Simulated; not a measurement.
# SnO (model cell, started as layered BN type): following an unstable mode, part 3 of 3

Aim: this structure of SnO (model cell, started as layered BN type) is to be tested for unstable modes, and one is followed downhill.

DFT PBE, scalar-relativistic, plane waves, PAW.

So far. Step 5 (Energy along the mode, all amplitudes (two of the runs …): The lowest of the steps tried is at 0.45 Å, 162 meV/atom below the parent; the bottom of the well need not coincide with a step. Step 7 (The new phase in its own primitive cell): The largest force component left is 0.49 meV/Å and the pressure is 0.004 GPa, within the tolerances set. The cell now holds 22.21 Å³/atom. The relaxed cell has a = 3.896, c = 6.758 Å (conventional setting).

The structure was built from a prototype and need not be the compound's stable phase.

**8. Modes of the new phase, k-mesh 9×9×4**

A relaxed structure may still be a saddle point, so its zone-centre modes are computed. The response to a homogeneous field gives the Born charges and the dielectric tensor, and its change with displacement the Raman tensors.

Contents of input.yaml:

```yaml
crystal:
  lattice:
    - [3.8959329714, 0.0, 0.0]
    - [-1.9479664857, 3.3739769247, 0.0]
    - [0.0, 0.0, 6.7581618567]
  atoms:
    - { symbol: Sn, position: [0.3333333333, 0.6666666667, 0.2071875498] }
    - { symbol: Sn, position: [0.6666666667, 0.3333333333, 0.7928124502] }
    - { symbol: O, position: [0.6666666667, 0.3333333333, 0.1137151195] }
    - { symbol: O, position: [0.3333333333, 0.6666666667, 0.8862848805] }
kpoints:
  mp_grid: { grid: [9, 9, 4] }
hamiltonian:
  xc: pbe
scf:
  occupations: { method: fixed }
output:
  eigenvalues: true
phonons:
  method: dfpt
  dielectric: true
  rigid_motions: translations
  raman: true
```

Run with:

```sh
$ dft run input.yaml --threads 4 --pin off --max-ram 7168MiB --backend cpu --events-out ev --progress --plain --runs-dir out
```

Numbers of over 12 decimals in the logs are rounded to 6 here.

Log:

```text
[...]
Crystal: 4 atoms, lattice volume = 88.835 Å³
Basis set: ecut = 420 eV, 1727 PW (Γ), exchange–correlation on 54×54×96 points (8 copies of the dense FFT grid, shifted against one another)
Bands: 24, of which v1, the nominal top of the filled ones, is band 20 counted from 1 (19 counted from 0)
Symmetry: 12 space group operations
k-points: 95 of 324 (irreducible under 2 space group operations, time reversal used)
[...]
SCF iter   1: F=—  HF=-13182.828361 eV  |F-HF|=—  |Δ(HF+E_count)|=         —  Δρ=2.63e-3  dr2=5.49e-3  ethr=1.77e-3  ⟨swp⟩=5.0  Hψ=8932  notcnv=0  defer=181
[...]
SCF iter   9: F=-13182.828818 eV  HF=-13182.828818 eV  |F-HF|=2.55e-11  |Δ(HF+E_count)|=  5.06e-10  Δρ=1.06e-7  dr2=1.51e-11  ethr=1.00e-12  ⟨swp⟩=8.8  Hψ=13960  notcnv=0
SCF 1 converged in 9 iterations: F = -13182.828818 eV  dr2 = 1.51e-11
[...]
NSCF: frozen V_eff on 4 k-points
DFPT response loops at Γ: preconditioner auto → Resta (q_TF=auto, 2.389 Å⁻¹)  ε∞=6.5 (no band partly filled); β = 1.00, the filter's whole step (`scf.mixing.beta` (0.50) is not read by the response loops at its default; to damp them type it under 1.00, their step now; it binds the ground state too); Broyden in place of MSR1
── the response to a field inside a basis, on 12×12×6 k-points: an SCF that follows is theirs, and a resumed run solves both again ──
Bands: 21, of which v1, the nominal top of the filled ones, is band 20 counted from 1 (19 counted from 0)
k-points: 234
[...]
Eigensolver: Dense (234 Hₖ)
SCF iter   1: F=—  HF=-13182.823811 eV  |F-HF|=—  |Δ(HF+E_count)|=         —  Δρ=3.27e-4  dr2=1.79e-5  ethr=1.00e-1
[...]
SCF iter   6: F=-13182.823819 eV  HF=-13182.823819 eV  |F-HF|=2.91e-11  |Δ(HF+E_count)|=   1.24e-9  Δρ=1.73e-7  dr2=3.85e-11  ethr=2.50e-12
SCF 1 converged in 6 iterations: F = -13182.823819 eV  dr2 = 3.85e-11
[...]
WARN: field response: ε∞ stands inside a basis, on 12×12×6 points; the force constants stand on the 9×9×4 k-mesh, whose period is 12.24 times the interband length at k = (0.0000, 0.0000, 0.0000), direct gap 2.742 eV, under 14: take them and everything formed from them as unconverged, and compare with a denser kpoints.mp_grid
SCF converged after 9 iterations
Free energy (F): -13182.828818 eV
[...]
Internal energy: -13182.828818 eV  (E = F + TS)
E sigma→0 (E₀):  -13182.828818 eV
Fermi energy:    6.139089 eV
[...]
--- Band table (eV; the first three rows and the last of 95) ---
  k-point 0: bands = [... 16 lower, 2.5067, 3.8239, 3.8239, 6.1391, 8.8814, 11.2265, 11.2265, 11.6382]
  k-point 1: bands = [... 16 lower, 2.5093, 3.8217, 3.8217, 5.6297, 9.0942, 11.1781, 11.1781, 11.4567]
  k-point 2: bands = [... 16 lower, 2.5119, 3.8198, 3.8198, 5.0935, 9.2891, 11.1329, 11.1329, 11.2715]
  k-point 94: bands = [... 16 lower, 3.1607, 3.4875, 5.2179, 5.8967, 8.8446, 9.0026, 10.7484, 11.1072]
--- Phonons (Γ-DFPT): 4 representative perturbations + reference, on 95 of 324 k-points (Σ response iterations 14) ---
  k mesh reduced under 2 symmetry operations, with k and −k counted as one. Each operation leaves every solved perturbation unchanged. A smaller set is not considered because the run solves the response to a homogeneous field
  ASR residual: 3.943e-5 → 0.000e0 eV/Å²; symmetrization residual: 4.947e-6 eV/Å²
  ASR residual per site (eV/Å²): 2.93e-5 2.93e-5 3.94e-5 3.94e-5
[...]
ε∞ (high-frequency dielectric tensor):
        5.830103     0.000000     0.000000
        0.000000     5.830103     0.000000
        0.000000    -0.000000     4.959077
  ε⁰ (static dielectric tensor: ions relaxed, cell fixed):
       16.653191    -0.000000     0.000000
       -0.000000    16.653191     0.000000
        0.000000     0.000000     6.609890
  ε⁰ − ε∞ (ionic part):
       10.823089    -0.000000     0.000000
       -0.000000    10.823089     0.000000
        0.000000     0.000000     1.650813
  softest optical mode at Γ: 83.95 cm⁻¹; the repairs (sum rule, projections) moved no ω² at Γ by more than (1.30 cm⁻¹)²
  Born effective charges Z* (e; rows j = field, columns β = displacement):
    site 0:
         2.56437   -0.00000    0.00000
        -0.00000    2.56437    0.00000
         0.00000    0.00000    2.05215
    site 1:
         2.56437   -0.00000    0.00000
         0.00000    2.56437    0.00000
         0.00000    0.00000    2.05215
    site 2:
        -2.56437    0.00000   -0.00000
         0.00000   -2.56437   -0.00000
        -0.00000   -0.00000   -2.05215
    site 3:
        -2.56437    0.00000   -0.00000
         0.00000   -2.56437   -0.00000
        -0.00000   -0.00000   -2.05215
  Z* charge neutrality: 2.172e-3 e pre-enforcement
  solved inside a basis spanned on kpoints, on 12×12×6 k-points transformed towards the longest dipole: ε∞ is read to err by 2.0e-2, Z* by 1.6e-2 e (field_mesh: kpoints solves on kpoints); Z* is corrected for what the basis lacks
  Raman tensors (in the event stream and the table raman_tensors.tsv): an entry may err by 6.5e-2 Å², one of the second-order susceptibility by 8.0e-20 pm/V (basis, points and sum rule); their sum over the sites missed zero by 1.776e-15 Å² ahead of its enforcement
  optical modes at Γ without the LO–TO term, one row a degenerate level:
      ω (cm⁻¹)  modes    IR ((D/Å)²/amu)  static Raman (Å⁴/amu)  depolarisation
         83.95      2             0.0000                11.7604           0.750
        181.47      1             0.0000               252.3252           0.046
        218.50      2            43.0429                 0.0000               —
        326.29      2             0.0000                60.1484           0.750
        436.52      1             0.0000               210.8170           0.014
        447.72      1            13.7825                 0.0000               —
  optical modes at Γ + LO–TO along q̂ = [1.0000, 0.0000, 0.0000]:
      ω (cm⁻¹)  modes    IR ((D/Å)²/amu)  static Raman (Å⁴/amu)  depolarisation
         83.95      2             0.0000                11.7604           0.750
        181.47      1             0.0000               252.3252           0.046
        218.50      1            21.5214                 0.0000               —
        326.29      2             0.0000                60.1484           0.750
        369.28      1            21.5214                 0.0000               —
        436.52      1             0.0000               210.8170           0.014
        447.72      1            13.7825                 0.0000               —
  optical modes at Γ + LO–TO along q̂ = [0.0000, 1.0000, 0.0000]:
      ω (cm⁻¹)  modes    IR ((D/Å)²/amu)  static Raman (Å⁴/amu)  depolarisation
         83.95      2             0.0000                11.7604           0.750
        181.47      1             0.0000               252.3252           0.046
        218.50      1            21.5214                 0.0000               —
        326.29      2             0.0000                60.1484           0.750
        369.28      1            21.5214                 0.0000               —
        436.52      1             0.0000               210.8170           0.014
        447.72      1            13.7825                 0.0000               —
  optical modes at Γ + LO–TO along q̂ = [0.0000, 0.0000, 1.0000]:
      ω (cm⁻¹)  modes    IR ((D/Å)²/amu)  static Raman (Å⁴/amu)  depolarisation
         83.95      2             0.0000                11.7604           0.750
        181.47      1             0.0000               252.3252           0.046
        218.50      2            43.0429                 0.0000               —
        326.29      2             0.0000                60.1484           0.750
        436.52      1             0.0000               210.8170           0.014
        516.89      1            13.7825                 0.0000               —
```

It took 14 min on 4 threads of Arm Neoverse V2, shared host; peak memory 3.2 GiB; 54 min of CPU time.

Numbers from this step:

* sum-rule residual before enforcement: 3.94e-5 eV/Å²
* miss of the charge sum rule: 0.002172 e
* estimated error of the dielectric tensor: 0.02010
* estimated error of the Born charges: 0.01649 e
* point group: -3m
* highest optical mode at the zone centre (no LO-TO term): 447.7 cm⁻¹
* lowest optical zone-centre mode: 83.95 cm⁻¹
* mean high-frequency dielectric constant: 5.540
* largest Born charge (third of the trace): 2.394 e
* mean static dielectric constant: 13.31
* top of the zone-centre spectrum with the field: 516.9 cm⁻¹

Without the LO-TO term. Patterns of degenerate modes are one choice out of their space. Modes at Γ, with each element's share of the kinetic energy:

```csv
mode,frequency (cm⁻¹),symmetry,Sn %,O %
1,0.0,acoustic,88,12
2,0.0,acoustic,88,12
3,0.0,acoustic,88,12
4,84.0,Eg,100,0
5,84.0,Eg,100,0
6,181.5,A1g,100,0
7,218.5,Eu,12,88
8,218.5,Eu,12,88
9,326.3,Eg,0,100
10,326.3,Eg,0,100
11,436.5,A1g,0,100
12,447.7,A2u,12,88
```

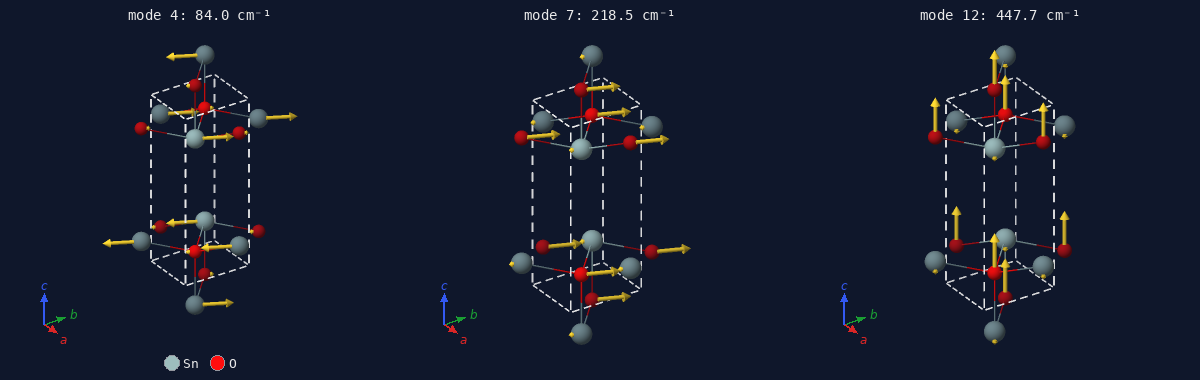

Displacement patterns of modes 4, 7 and 12 at Γ; arrows are exaggerated. Some periodic images of atoms are drawn too.

Optical modes at the zone centre, without and with the macroscopic field of the longitudinal modes; each column is sorted by frequency, so a row need not hold one and the same mode. Modes with and without the field, by row:

```csv
rank among optical modes,no field (cm⁻¹),"q along (1, 0, 0) (cm⁻¹)","q along (0, 0, 1) (cm⁻¹)"
1,84,84,84
2,84,84,84
3,181.5,181.5,181.5
4,218.5,218.5,218.5
5,218.5,326.3,218.5
6,326.3,326.3,326.3
7,326.3,369.3,326.3
8,436.5,436.5,436.5
9,447.7,447.7,516.9
```

Born charge (rows field, columns displacement) (e), principal values of the symmetric part by kind of site:

| atom | atoms with these values | low | middle | high | mean |
| --- | --- | --- | --- | --- | --- |
| Sn1 | 2 | 2.05 | 2.56 | 2.56 | 2.39 |
| O3 | 2 | -2.56 | -2.56 | -2.05 | -2.39 |

In full for O3:

```
-2.56  0.00  0.00
 0.00 -2.56  0.00
 0.00  0.00 -2.05
```

High-frequency dielectric tensor:

```
5.83 0.00 0.00
0.00 5.83 0.00
0.00 0.00 4.96
```

Static dielectric tensor (ions relaxed, fixed cell):

```
16.65  0.00  0.00
 0.00 16.65  0.00
 0.00  0.00  6.61
```

Transverse modes. Lines of the infrared spectrum (strongest = 100):

```csv
position (cm⁻¹),label,relative intensity
84,Eg,0.0
182,A1g,0.0
218,Eu,100
326,Eg,0.0
436,A1g,0.0
448,A2u,32
```

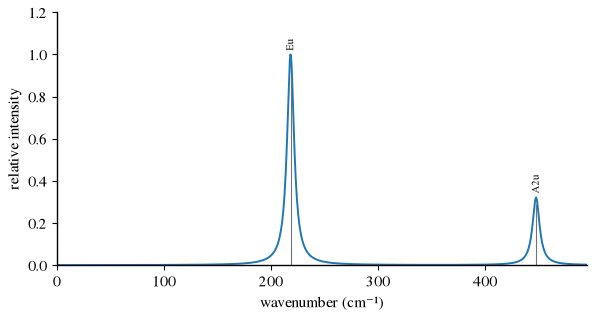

The infrared spectrum, broadened with Lorentzians of width 8 cm⁻¹; bars mark the lines.

Activity x (w_L - w)^4 (n + 1)/w, 532 nm, 300 K; the tensors are static ones, while 532 nm light lies above the computed direct gap, where resonance would change the heights; modes without the macroscopic field alone. Lines of the Raman spectrum (strongest = 100):

```csv
position (cm⁻¹),label,relative intensity
84,Eg,18
182,A1g,100
218,Eu,0.0
326,Eg,9.4
436,A1g,22
448,A2u,0.0
```

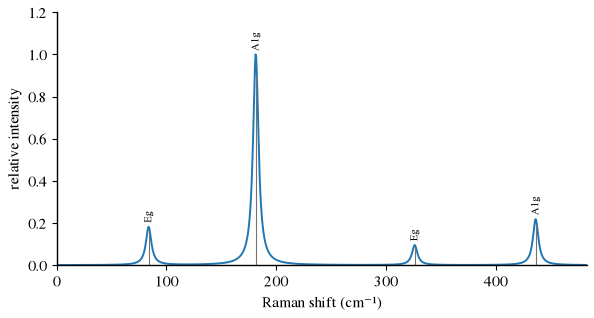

The Raman spectrum, broadened with Lorentzians of width 6 cm⁻¹; bars mark the lines.

Before it was imposed, the acoustic sum rule was missed by 3.9e-5 eV/Å² and the charge sum rule by 0.0022 e. Small misses are needed for a sound result but don't prove that mesh and cutoff are converged. The lowest optical mode is real, 84.0 cm⁻¹.

The log warns of the k mesh: “the force constants stand on the 9×9×4 k-mesh, whose period is 12.24 times the interband length at k = (0.0000, 0.0000, 0.0000), direct gap 2.742 eV, under 14: take them and everything formed from them as unconverged”.

**9. What came out**

| Item | Value |
| --- | --- |
| unstable mode of the parent | q = (0, 0, 0), 288i cm⁻¹ |
| depth at the lowest point sampled | 162 meV/atom |
| largest atomic shift at that point | 0.45 Å |
| space group reached (within 0.01 Å) | P-3m1 |
| energy gained over the parent (first relaxation, on the mesh of the frozen mode) | 311 meV/atom |
| volume per atom, phase reached | 22.2 Å³ |
| gap on the k-mesh, phase reached | 1.42 eV |
| lowest optical zone-centre mode, phase reached | 84.0 cm⁻¹ |
| highest optical mode at the zone centre (no LO-TO term), phase reached | 448 cm⁻¹ |

**Reading.** Along this mode the structure falls into P-3m1, 311 meV/atom below the parent. At the parent's cell the well is 162.0 meV/atom deep on the steps tried, with its lowest point at a shift of 0.45 Å. Relaxing atoms and cell changes the gain by +149.09 meV/atom against the lowest step (energies at zero smearing). The new phase has no imaginary mode at the zone centre of its cell; other wavevectors were not checked. Of the 2 patterns followed to their end from this parent, this one reaches the lowest energy. Each path keeps the symmetry of its pattern, so a lower phase may lie along a pattern not tried. With the field response the log warns that the k mesh is coarse for the force constants too, so the frequencies may not be converged. The q mesh stands for a supercell only 8.3 Å across, so branches between the solved wavevectors are rough. Where the field response was not run the interpolation lacks the dipole term, so the LO-TO splitting is missing from branches, density of states and sums. Spin-orbit coupling is left out, which can matter for the heavy elements here. The starting cell was built on a prototype and not taken from a measurement, so the phase need not exist.

[Logs are printed without paths, hosts, clocks, repeated set-up lines and the standing remarks that a program may print on its own settings, such as how far it seeks lower states.]

[Hosts, paths, dates, database ids (printed as entryN), source tags and the programs' standing remarks are cut or masked in the printed files.]
